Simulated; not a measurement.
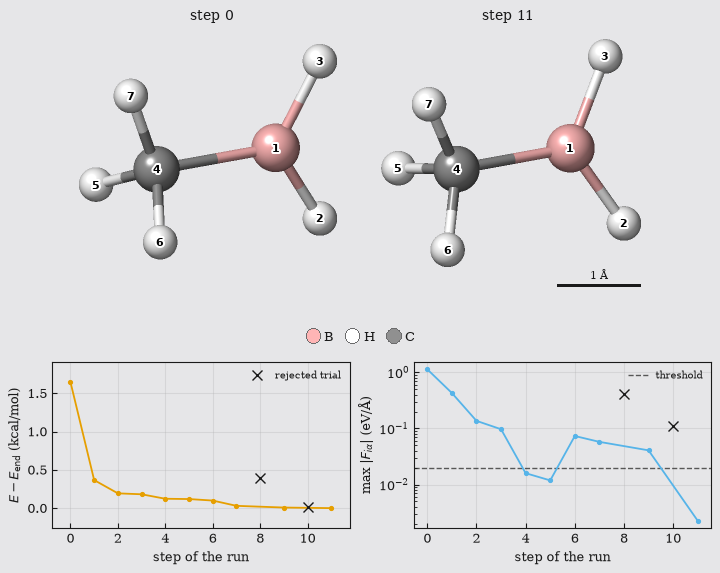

First and last geometry of a relaxation of CH₅B, with the history of the run. Style: ball-and-stick. Shown at a tilt.

The run prepares the start of a later molecular dynamics calculation, from a guessed geometry.

Method: RKS BHLYP-D4/def2-SVP.

The input:
```yaml
crystal:
  periodic: [false, false, false]
  atoms:
    - { symbol: B, position_ang: [0.0, 0.0, 0.0] }
    - { symbol: H, position_ang: [0.0, 0.0, 1.19] }
    - { symbol: H, position_ang: [1.0305, 0.0, -0.595] }
    - { symbol: C, position_ang: [-1.3856, 0.0, -0.8] }
    - { symbol: H, position_ang: [-1.9458, -0.9305, -0.5708] }
    - { symbol: H, position_ang: [-1.9898, 0.8797, -0.4946] }
    - { symbol: H, position_ang: [-1.1839, 0.0508, -1.8903] }
basis:
  gaussian: { orbitals: def2-SVP }
hamiltonian:
  xc: { name: BHLYP }
  dispersion: d4
relax:
  f_tol: 0.02
  max_steps: 40
output:
  orbitals: {}
```

Launched with:
```bash
dft run input.yaml --threads 1 --pin off --max-ram 2048MiB --backend cpu --events-out ev --progress --plain --runs-dir out
```

### Read the history and describe the run.

It converged. The largest move after the best rigid fit is that of H3, 0.32 Å. By element the largest moves are H 0.32 Å, C 0.07 Å, B 0.03 Å. Some distances before and after: B1–C4 1.600 → 1.554 Å, C4–H6 1.110 → 1.093 Å, B1–H2 1.190 → 1.202 Å, C4–H5 1.110 → 1.104 Å. Bond angles that change, for instance: B1–C4–H5 109.5° → 103.7°, B1–C4–H7 109.5° → 114.9°, B1–C4–H6 109.5° → 114.6°. Among other motions, groups turn about B1–C4 by about 25°. After 9 accepted moves (11 points after the start) the energy has fallen by 1.65 kcal/mol. The largest force component goes from 1.1 to 0.0023 eV/Å. The line search rejected the trial steps at points 8, 10 of the run, counted from 0. The forces were under the threshold at step 4 (counted from 0), but the run went on from there.

| step | E − E(0), kcal/mol | largest force component, eV/Å | note |
| --- | --- | --- | --- |
| 0 | 0.00 | 1.1321 |  |
| 1 | -1.28 | 0.4278 |  |
| 2 | -1.45 | 0.1365 |  |
| 3 | -1.47 | 0.0967 |  |
| 4 | -1.52 | 0.0159 |  |
| 5 | -1.53 | 0.0118 |  |
| 6 | -1.55 | 0.0733 |  |
| 7 | -1.62 | 0.0576 |  |
| 8 | -1.25 | 0.4120 | rejected |
| 9 | -1.64 | 0.0407 |  |
| 10 | -1.63 | 0.1105 | rejected |
| 11 | -1.65 | 0.0023 |  |

The BHLYP-D4/def2-SVP relaxation behind this (7 atoms in its input) took 12 s on one thread of Arm Neoverse V2, with a peak memory of 0.1 GiB. The host was shared, so the time is rough. The program was a development build.
